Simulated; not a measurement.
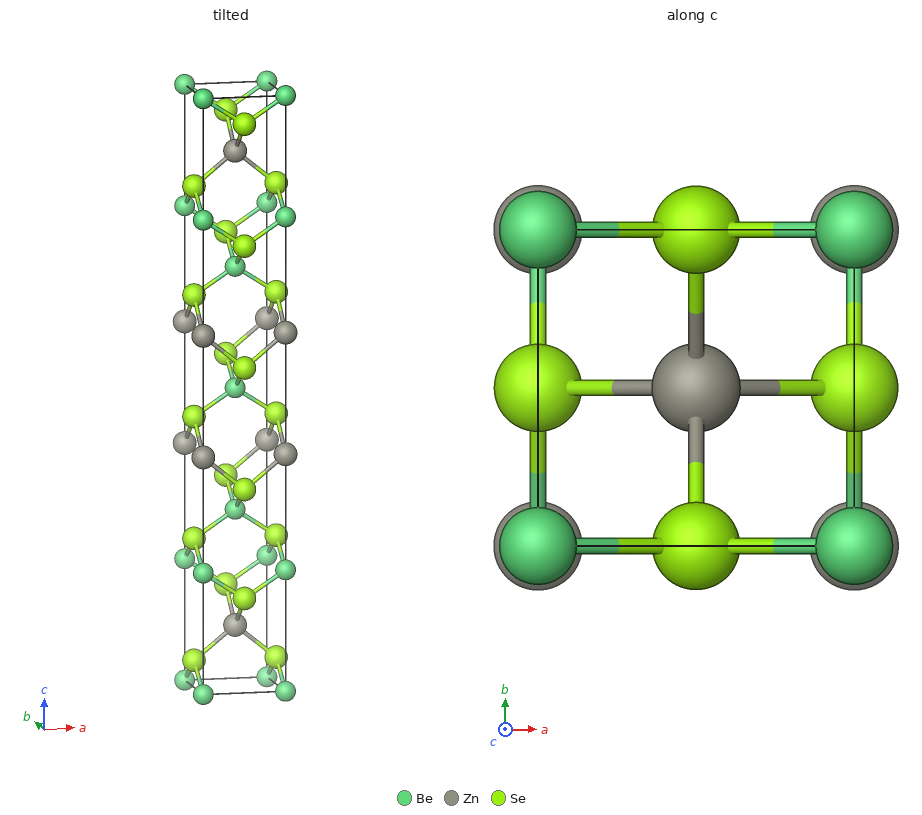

Shown here is a ball-and-stick view of the crystal, taken slightly off an axis and along the c axis. The lines enclose the conventional unit cell; boundary atoms appear with their images. Cell: a = 3.80 Å, b = 3.80 Å, c = 27.28 Å, α = 90.00°, β = 90.00°, γ = 90.00°.

The structure comes from a structure type filled with these elements by a generator (whether the compound takes this form wasn't checked). Earlier steps of the study, as a rule a relaxation of our own, may have changed the cell and positions, so they can lie some per cent off the listed ones. It went into a calculation with the program.

Question: What can be read from this drawing?

Answer: Formula: Be$_{3}$Zn$_{2}$Se$_{5}$. The lattice is body-centred tetragonal and the space group I-4m2 (No. 119). Cell content: 6 Be, 4 Zn, 10 Se, that is 2 formula units. Each Be atom has four Se in a tetrahedral arrangement at about 2.3 Å around it. The Zn atoms are each bonded to four Se in a distorted tetrahedral arrangement at about 2.4 Å. Se takes three kinds of site: 4f with two Zn and two Be in a distorted tetrahedral arrangement (about 2.4 Å to Zn, 2.3 Å to Be); 4f with two Be and two Zn in a distorted tetrahedral arrangement (about 2.3 Å to Be, 2.4 Å to Zn); 2c with four Be in a tetrahedral arrangement at about 2.3 Å. The bonds build a three-dimensional framework.

All computed values are from DFT PBE, scalar-relativistic, plane waves, PAW. Settings: an energy cutoff of 420 eV, k-points about 0.23 Å⁻¹ apart, Gaussian smearing of 0.02 eV, no spin polarisation.

Question: How large a gap does the method give, if there is one?

Answer: A semiconductor at this level, with a gap of 2.48 eV, direct.

Question: What are the atomic charges by Bader's partition?

Answer: Be +1.57 e; Zn +0.74 e; Se -1.56 to -1.15 e.

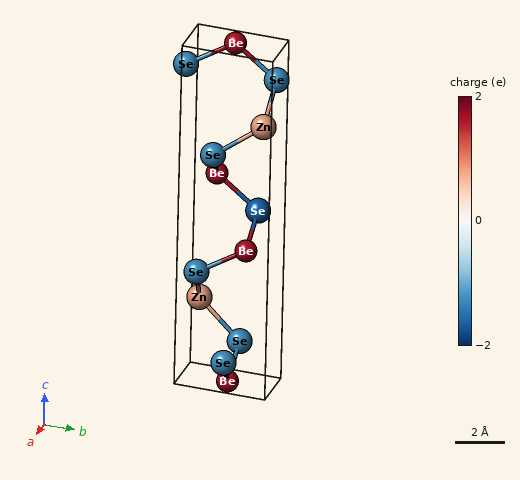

The atoms coloured by those charges. The run's cell of 10 atoms is drawn in a reduced setting, so axes and origin can differ from the first picture.

Question: Does the calculation find this structure at rest?

Answer: Yes. The largest force is 0.01 eV/Å. The pressure is 0.0 GPa, close to zero.

Time and hardware: the PBE single point behind this (10 atoms in its input) took 2.1 min (wall time) on 4 threads of Intel Xeon 6975P-C (Granite Rapids), with a peak memory of 2.7 GiB. Command: `dft run input.yaml --threads 4 --pin off --max-ram 8192MiB --backend cpu --events-out ev --progress --plain --runs-dir out`. The host was shared, so the time is rough. The program was a development build.
